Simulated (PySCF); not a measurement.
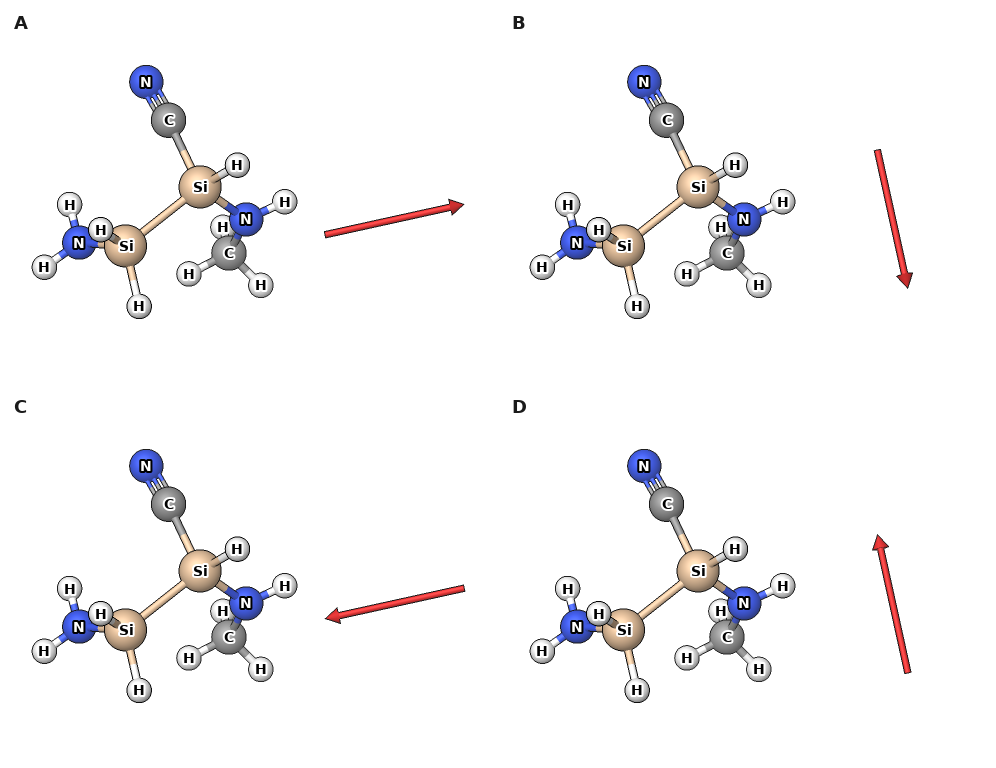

The same molecule four times, each with an arrow. Computed geometry: GFN2-xTB optimisation. No frequency run is at hand to confirm it as a minimum. Method: CAM-B3LYP/def2-SVPD, gas phase (PySCF 2.14.0).

### Which arrow points along the dipole moment, from the negative to the positive end?

B. The dipole moment is 3.23 D.

The geometry is semi-empirical. Around Si such bond lengths and angles can be off by a tenth of an ångström or more and by several degrees, and values that hang on the shape move with them.

Time and hardware: the TDDFT CAM-B3LYP/def2-SVPD run behind this (16 atoms in its input) took 1.8 min on one thread of Arm Neoverse N1, with a peak memory of 0.99 GiB. The host was shared with other jobs, which can slow a run.
